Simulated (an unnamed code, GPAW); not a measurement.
# The basis that the transmission of a B chain with a Mg atom bridging one bond needs, part 3 of 3

Wanted: the zero-bias transmission of a B chain with a Mg atom bridging one bond on a ladder of levels, with run times.

GPAW 26.7.0 and the unnamed code; unnamed-code plane waves; Landauer transmission by layers, zero bias (the session's first sound run).

So far, transmission at the Fermi level (one spin): step 2 (plane-wave reference (PBE)) 1.99; step 4 (double-zeta polarised basis, PBE, GPAW) 1.99; step 5 (GPAW, szp: basis = "szp(dzp)", PBE, GPAW) 2.00; step 6 (GPAW, sz: basis = "sz(dzp)", PBE, GPAW) 2.00; step 7 (LDA in the dzp basis: xc = "LDA") 1.99.

## 10. K-points along the lead 4

The lead's own mesh along the current sets its density and potential; where the lead is aligned to the junction's end layer, a rigid shift drops out.

This step: GPAW LCAO, PAW setups; Landauer transmission from Green's functions with principal layers (ASE), zero bias (GPAW 26.7.0).

run.py reads:

```python
import json
import numpy as np
from ase import Atoms
from ase.transport.calculators import TransportCalculator
from gpaw import GPAW, FermiDirac
from gpaw.lcao.tools import get_lcao_hamiltonian
from scipy.linalg import eigh

# The junction with lead layers at both ends, along the third cell vector
device = Atoms(
    ['B', 'B', 'B', 'B', 'B', 'B', 'Mg', 'B', 'B', 'B', 'B', 'B', 'B'],
    positions=[
        [4.50000, 4.50000, 0.77500],
        [4.50000, 4.50000, 2.32500],
        [4.50000, 4.50000, 3.87500],
        [4.50000, 4.50000, 5.42500],
        [4.50000, 4.50000, 6.97500],
        [4.50000, 4.50000, 8.52500],
        [6.52864, 4.50000, 9.40000],
        [4.50000, 4.50000, 10.27500],
        [4.50000, 4.50000, 11.82500],
        [4.50000, 4.50000, 13.37500],
        [4.50000, 4.50000, 14.92500],
        [4.50000, 4.50000, 16.47500],
        [4.50000, 4.50000, 18.02500]],
    cell=[[9.0, 0.0, 0.0], [0.0, 9.0, 0.0], [0.0, 0.0, 18.8]],
    pbc=True)

# One principal layer of the lead: the first 4 atoms of the device
lead = Atoms(
    ['B', 'B', 'B', 'B'],
    positions=[
        [4.50000, 4.50000, 0.77500],
        [4.50000, 4.50000, 2.32500],
        [4.50000, 4.50000, 3.87500],
        [4.50000, 4.50000, 5.42500]],
    cell=[[9.0, 0.0, 0.0], [0.0, 9.0, 0.0], [0.0, 0.0, 6.2]],
    pbc=True)

settings = dict(mode='lcao', basis='dzp', xc='PBE', h=0.2,
                occupations=FermiDirac(0.1), maxiter=250,
                mixer=dict(beta=0.1, nmaxold=8, weight=100.0),
                convergence=dict(density=0.0001))
energies = np.arange(-2, 2 + 1e-9, 0.05)
eta = 0.0001
n1, n2 = 1, 1
# k and -k transmit alike, so half of the mesh across the current serves
mesh = [(i, j) for i in range(n1) for j in range(n2) if (i, j) <= (-i % n1, -j % n2)]
weights = np.array([1 if (i, j) == (-i % n1, -j % n2) else 2 for i, j in mesh]) / (n1 * n2)

# [... helper functions left out ...]
fermi_lead = ground_state(lead, (1, 1, 4), 'lead.txt')
fermi_device = ground_state(device, (1, 1, 4), 'device.txt')
# [... loop over the mesh left out, but for ...]
        # Shift the lead onto the potential of the device's first layer
        shift = ((H[:, 0, 0] - H0[:, 0, 0]) / S0[0, 0]).real.mean()
# [...]
kT = 8.617333e-5 * 200
bias = [0.1, 0.2, 0.5, 1.0, 1.5, 2.0]
# [... integrals and printing left out ...]
```

On the command line:

```
OMP_NUM_THREADS=1 OPENBLAS_NUM_THREADS=2 python run.py
```

The log of the run:

```text
basis functions: device 175, principal layer 52
Fermi level: lead -4.8952 eV, device -4.2190 eV; lead shifted by -0.0202 eV
largest coupling past the next layer 9.55e-05 eV, largest misfit of the first layer 0.123 eV
  E-E_F (eV)   T (one spin)  [channel counts left out]
    -2.000    1.8875e-12
    -1.950    5.3246e-13
    -1.900    2.4847e-13
    -1.850    1.4714e-13
    -1.800    1.0639e-13
    -1.750    9.1225e-14
    -1.700    8.9402e-14
    -1.650    9.7683e-14
    -1.600    1.1901e-13
    -1.550    1.6552e-13
    -1.500    2.7231e-13
    -1.450    5.4701e-13
    -1.400    1.3761e-12
    -1.350    4.5144e-12
    -1.300    2.1580e-11
    -1.250    2.2312e-10
[...]
1.650    1.6870e+00
     1.700    1.6889e+00
     1.750    1.6903e+00
     1.800    1.6913e+00
     1.850    1.6918e+00
     1.900    1.6920e+00
     1.950    1.6920e+00
     2.000    1.6916e+00
conductance at 200 K: 1.9914 G0 a cell; thermopower 0.03511 uV/K
current from the zero-bias T(E) at 0.1 V: 15.428 uA
current from the zero-bias T(E) at 0.2 V: 30.847 uA
current from the zero-bias T(E) at 0.5 V: 76.931 uA
current from the zero-bias T(E) at 1.0 V: 150.68 uA
current from the zero-bias T(E) at 1.5 V: 211 uA
current from the zero-bias T(E) at 2.0 V: 257.73 uA
```

The run finished with changed settings (lead_nz = 4); it serves as a test.

Side by side:

| quantity | this run | sound run | difference |
| --- | --- | --- | --- |
| conductance (G₀) | 1.9914 | 1.9914 | -1.8e-5 |
| largest coupling past the next principal layer (eV) | 9.546e-5 | 9.547e-5 | -4.6e-9 |
| largest misfit of the first principal layer (eV) | 0.12277 | 0.12294 | -1.7e-4 |
| shift that aligns the lead (eV) | -0.020209 | -0.011170 | -0.00904 |
| transmission at the Fermi level (one spin) | 1.9917 | 1.9917 | -1.9e-5 |

## 11. Mixing 0.25

Mixing changes the road to self-consistency, not its end. The mixing history changes the road to self-consistency, not its end.

run.py: that of step 10 with these lines changed.

```diff
@@ -41,3 +41,3 @@
                 occupations=FermiDirac(0.1), maxiter=250,
-                mixer=dict(beta=0.1, nmaxold=8, weight=100.0),
+                mixer=dict(beta=0.25, nmaxold=5, weight=100.0),
                 convergence=dict(density=0.0001))
@@ -51,3 +51,3 @@
 # [... helper functions left out ...]
-fermi_lead = ground_state(lead, (1, 1, 4), 'lead.txt')
+fermi_lead = ground_state(lead, (1, 1, 18), 'lead.txt')
 fermi_device = ground_state(device, (1, 1, 4), 'device.txt')
```

The log of the run:

```text
basis functions: device 175, principal layer 52
Fermi level: lead -4.8868 eV, device -4.2191 eV; lead shifted by -0.0112 eV
largest coupling past the next layer 9.55e-05 eV, largest misfit of the first layer 0.123 eV
  E-E_F (eV)   T (one spin)  [channel counts left out]
    -2.000    1.8874e-12
    -1.950    5.3208e-13
    -1.900    2.4849e-13
    -1.850    1.4731e-13
    -1.800    1.0663e-13
    -1.750    9.1491e-14
    -1.700    8.9672e-14
    -1.650    9.7942e-14
    -1.600    1.1924e-13
    -1.550    1.6571e-13
    -1.500    2.7237e-13
    -1.450    5.4670e-13
    -1.400    1.3744e-12
    -1.350    4.5062e-12
    -1.300    2.1522e-11
    -1.250    2.2202e-10
[...]
1.650    1.6869e+00
     1.700    1.6889e+00
     1.750    1.6903e+00
     1.800    1.6912e+00
     1.850    1.6918e+00
     1.900    1.6920e+00
     1.950    1.6919e+00
     2.000    1.6916e+00
conductance at 200 K: 1.9914 G0 a cell; thermopower 0.03477 uV/K
current from the zero-bias T(E) at 0.1 V: 15.428 uA
current from the zero-bias T(E) at 0.2 V: 30.847 uA
current from the zero-bias T(E) at 0.5 V: 76.93 uA
current from the zero-bias T(E) at 1.0 V: 150.68 uA
current from the zero-bias T(E) at 1.5 V: 211 uA
current from the zero-bias T(E) at 2.0 V: 257.73 uA
```

Numbers from this step:

```
conductance                                    : 1.991 G₀
largest coupling past the next principal layer : 9.55e-5 eV
largest misfit of the first principal layer    : 0.1229 eV
shift that aligns the lead                     : -0.01120 eV
transmission at the Fermi level (one spin)     : 1.992
```

One spin. Table of transmission, zone mean by energy, zero at the Fermi level:

| energy (eV) | transmission, zone mean |
| --- | --- |
| -2.0000 | 1.9e-12 |
| -1.7500 | 0 |
| -1.5000 | 0 |
| -1.2500 | 2.2e-10 |
| -1.0000 | 4.3e-8 |
| -0.7500 | 1.87 |
| -0.5000 | 1.96 |
| -0.2500 | 1.99 |
| -0.0500 | 1.99 |
| 0.0000 | 1.99 |
| 0.2500 | 1.96 |
| 0.5000 | 1.59 |
| 0.7500 | 1.10 |
| 1.0000 | 1.50 |
| 1.2500 | 1.63 |
| 1.5000 | 1.68 |
| 1.7500 | 1.69 |
| 2.0000 | 1.69 |

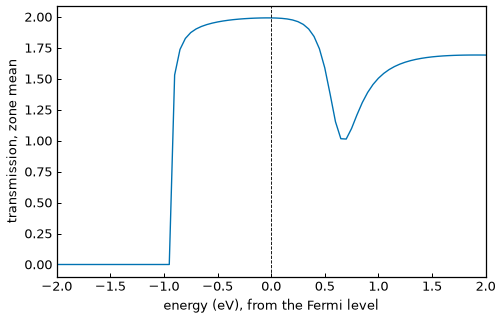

Transmission, zone mean, plotted against energy.

Not self-consistent under bias; the bias window is split evenly. Table of current through one cell, from the zero-bias transmission by bias:

| bias (V) | current through one cell, from the zero-bias transmission (μA) |
| --- | --- |
| 0.100 | 15.4 |
| 0.200 | 30.8 |
| 0.500 | 76.9 |
| 1.000 | 151 |
| 1.500 | 211 |
| 2.000 | 258 |

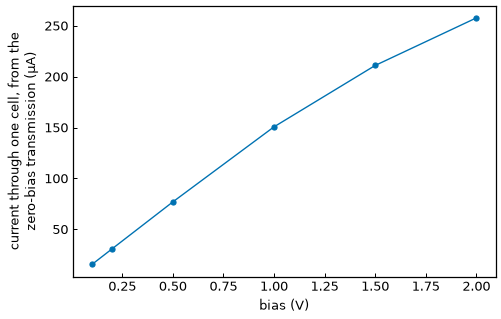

Current through one cell, from the zero-bias transmission against bias.

Transmission of the three most open eigenchannels against energy, zero at the Fermi level:

| energy (eV) | channel 1 | channel 2 | channel 3 |
| --- | --- | --- | --- |
| -1.000 | 2.4e-8 | 1.9e-8 | 0 |
| -0.500 | 0.995 | 0.964 | 0 |
| 0.000 | 0.996 | 0.995 | 0 |
| 0.500 | 0.999 | 0.589 | 0 |
| 1.000 | 0.999 | 0.505 | 0 |
| 1.500 | 0.997 | 0.680 | 0 |
| 2.000 | 0.996 | 0.695 | 0 |

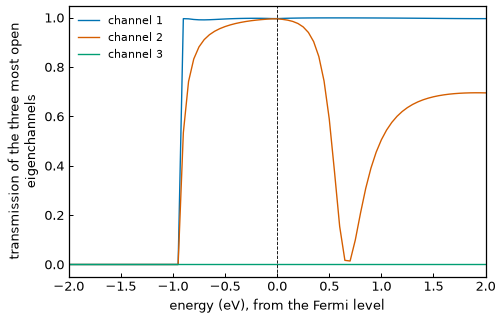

Transmission of the three most open eigenchannels against energy.

The conductance equals that of the dzp run to 0.2 %.

## 12. Outcome

| Quantity | Value |
| --- | --- |
| conductance | 1.99 G₀ |
| transmission at the Fermi level, mean of the spins | 1.99 |
| thermopower | about 0 (under 1.5 μV/K) |

In words: In the dzp basis the junction conducts 1.99 G₀ at 200 K, with T = 1.99 a spin at the Fermi level; the sz basis reaches that conductance within 10 %. Plane waves (PBE) give T = 1.99 there. At the Fermi level two eigenchannels carry the current (1.00 and 1.00). Measured against the first run (pw-pbe), the nearest curve is that of pw-low (r.m.s. 0.028) and the farthest that of sz (0.37). The geometry was built from estimated bond lengths and not relaxed, so the numbers describe this model structure. An evenly spaced straight chain is an idealisation: free chains tend to dimerise, zigzag or, where a band edge lies near the Fermi level, turn magnetic. The currents use the zero-bias T(E) throughout, which holds only while the bias is small against the distance to the nearest feature. The energy step is wider than the thermal energy, so the conductance and thermopower rest on interpolation of T(E).

[Logs are printed without paths, hosts, clocks, repeated set-up lines and the standing remarks that a program may print on its own settings, such as how far it seeks lower states.]

[Hosts, paths, dates, database ids (printed as entryN), source tags and the programs' standing remarks are cut or masked in the printed files.]
